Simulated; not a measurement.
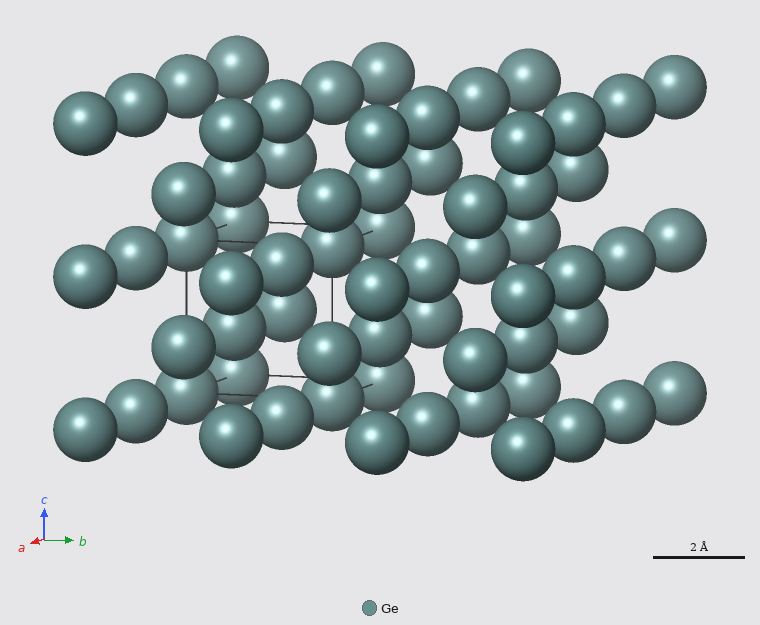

**Figure 1.** The input geometry (spheres-only view of the cell 2 times as large as that of the calculation, set on its symmetry axes, repeated 3 × 3 × 2, seen slightly off an axis).

## Single-point calculation, with input and output: Ge

The run: single-point calculation of Ge (1 atom in the cell). Method and program: DFT, PBE, PAW with the program's default frozen-core files, scalar-relativistic, no spin polarisation.

It belongs to a series of runs on one base structure; here: volume scaled by 1.011, to set the pressure.

Input
```yaml
crystal:
  lattice:
    - [-1.6983859532, 1.6983859532, 1.6983859532]
    - [1.6983859532, -1.6983859532, 1.6983859532]
    - [1.6983859532, 1.6983859532, -1.6983859532]
  atoms:
    - { symbol: Ge, position: [0.0, 0.0, 0.0] }
kpoints:
  mp_grid: { grid: [16, 16, 16] }
scf:
  occupations: { method: fermi_dirac, width: 0.05 }
hamiltonian:
  xc: pbe
  pseudopotentials: { kind: paw }
output:
  forces: true
  stress: true
  eigenvalues: true
```

Command:
```bash
dft run input.yaml --threads 1 --pin off --max-ram 3584MiB --backend cpu --events-out ev --progress --plain --runs-dir out
```

The program's output
```
Engine: dft, aarch64-unknown-linux-gnu
Pseudopotentials: kind: paw
Pseudopotential: Ge, paw, valence charge 14, recommended cutoff 420 eV (normal), Ge.paw
Functional definition: PBE
  parameter kappa = 0.804
  parameter beta = 0.06672455060314922
  exchange = pbe_x(kappa = kappa, mu = beta*pi^2/3)
  correlation = pbe_c(beta = beta)
Crystal: 1 atoms, lattice volume = 19.596 Å³
Basis set: ecut = 420 eV, 381 PW (Γ), exchange–correlation on 40×40×40 points (8 copies of the dense FFT grid, shifted against one another)
Bands: 11, of which v1, the nominal top of the filled ones, is band 7 counted from 1 (6 counted from 0)
Symmetry: 48 space group operations
Space group: Im-3m (ITA 229), of the structure as read, at distance tolerance 2.7e-5 Å
k-points: 145 of 4096
Non-local potential: Ge, projectors of the file, l = 0: 2, l = 1: 2, l = 2: 3, l = 3: 1
PAW form: soft (Blöchl's): semilocal exchange-correlation on the pseudo side does not see the compensation charge
PAW one-centre angular grid: Ge, 590 points (default); XC on 64 Gauss nodes
Initial density: superposition of atomic densities (neutral atoms: chi_scale 0, normalization atom), corrected by the library's trained network
Initial wavefunctions: pseudopotential atomic-orbital guess
Functional: x = pbe(κ = 0.804, μ = 0.2195149727645171), c = pbe(β = 0.06672455060314922)
SCF iter   1: F=—  HF=-4294.644684 eV  |F-HF|=—  |Δ(HF+E_count)|=         —  Δρ=6.83e-4  dr2=2.56e-5  ethr=1.77e-3  ⟨swp⟩=5.5  Hψ=8982  notcnv=0
preconditioner: auto → none  [metal: Δε(μ)=0.052 eV  Ē_g=26.871 eV  σ=0.050 eV  W_gap=0.24  n_scr=0 (ndim 8)  ℏωp=31.4 eV  f_vac=0.000  D(μ)=0.54/eV (n_scr^D=0)]
SCF iter   2: F=—  HF=-4294.644575 eV  |F-HF|=—  |Δ(HF+E_count)|=   1.09e-4  Δρ=3.70e-4  dr2=9.89e-6  ethr=1.83e-7  ⟨swp⟩=2.1  Hψ=3789  notcnv=0
SCF iter   3: F=—  HF=-4294.644591 eV  |F-HF|=—  |Δ(HF+E_count)|=   1.61e-5  Δρ=1.67e-4  dr2=1.59e-6  ethr=7.07e-8  ⟨swp⟩=2.0  Hψ=2583  notcnv=0
SCF iter   4: F=—  HF=-4294.644596 eV  |F-HF|=—  |Δ(HF+E_count)|=   5.16e-6  Δρ=3.61e-5  dr2=2.26e-7  ethr=1.13e-8  ⟨swp⟩=2.0  Hψ=1862  notcnv=0
iter 5 did not close the SCF: its close was put off for the readings that it lacked (scf_convergence_deferred on its scf_iter line)
SCF iter   5: F=-4294.644596 eV  HF=-4294.644596 eV  |F-HF|=8.07e-8  |Δ(HF+E_count)|=   2.08e-7  Δρ=1.43e-5  dr2=4.01e-8  ethr=1.61e-9  ⟨swp⟩=2.0  Hψ=2347  notcnv=0
SCF iter   6: F=-4294.644596 eV  HF=-4294.644596 eV  |F-HF|=6.82e-11  |Δ(HF+E_count)|=   3.68e-8  Δρ=4.97e-7  dr2=4.49e-11  ethr=2.86e-10  ⟨swp⟩=2.4  Hψ=5439  notcnv=0
SCF 1 converged in 6 iterations: F = -4294.644596 eV  dr2 = 4.49e-11
  greatest PAW one-centre occupation: 0.998 electrons in one spin orbital (limit 2), on the Ge atom at site 0 (counted from 0), in its partial waves of l = 2
SCF converged after 6 iterations
Free energy (F): -4294.644596 eV
Harris-Foulkes:  -4294.644596 eV  (|F-HF|=6.82e-11)
Internal energy: -4294.640081 eV  (E = F + TS)
E sigma→0 (E₀):  -4294.642338 eV
Entropy (-TS):   -0.004516 eV (-4.516 meV/atom)
Fermi energy:    10.515018 eV
--- Per-component energies (eV) ---
  E_band       = -120.245871
  E_kinetic    = 109.706474
  E_local      = -2156.983694  (includes V_loc(G=0)·N_el)
  E_nonlocal   = 414.769839
  E_hartree    = 941.057121
  E_xc         = -75.393194
  E_vxc        = -64.225799  (∫ρ·V_xc dr)
  E_paw        = -2015.902707  (= ΣΔE_a)
  E_vpaw       = -305.627616  (= ΣTr[D̂ρ^β])
  E_aug_tail   = 0.000299  (compensation charges beyond the density's cutoff)
  E_ewald      = -1511.894218
  E_smearing   = -0.004516  (= −TS)
  E_closure    = 0.000000  (closes the sum)
  Σ components = -4294.644596   (vs F -4294.644596, Δ=0.00e0)
--- Forces (eV/Å), atoms counted from 1 ---
  atom   1  Ge    -0.00000000     0.00000000     0.00000000
  max |Σ_I F_I| component: 5.96e-32 eV/Å
--- Stress (GPa, compression-positive) ---
       -0.684392       0.000000       0.000000
       -0.000000      -0.684392      -0.000000
       -0.000000       0.000000      -0.684392
  P = ⅓ Tr σ = -0.6844 GPa (-6.844 kbar)
--- Band table (eV; the first three rows and the last of 145) ---
  k-point 0: bands = ["-14.1884", "-14.1884", "-14.1884", "-14.1116", "-14.1116", "-2.3027", "19.3197", "19.3197", "19.3197", "25.1030", "25.1030"]
  k-point 1: bands = ["-14.1894", "-14.1870", "-14.1838", "-14.1127", "-14.1117", "-2.2026", "18.5296", "18.9523", "19.2258", "24.4167", "24.5086"]
  k-point 2: bands = ["-14.1923", "-14.1832", "-14.1706", "-14.1157", "-14.1121", "-1.9024", "16.6924", "18.1305", "18.9564", "23.2454", "23.3428"]
  k-point 144: bands = ["-14.2028", "-14.2028", "-14.0765", "-14.0765", "-14.0765", "7.6677", "10.1213", "10.1213", "10.1213", "14.9505", "14.9505"]
```

Key numbers

| quantity | value |
| --- | --- |
| outcome | converged |
| space group (tolerance 0.01 Å) | Im-3m (229) |
| electrons treated | 14 |
| free energy | −4294.6446 eV |
| Fermi energy | 10.515 eV |
| pressure | −0.68 GPa |
| largest force (length of the vector) | under 0.001 eV/Å |
| hardware | 1 thread of Arm Neoverse V1, 24 GiB of memory available, shared host |
| wall time | 2 s |
| peak memory | 0.29 GiB |
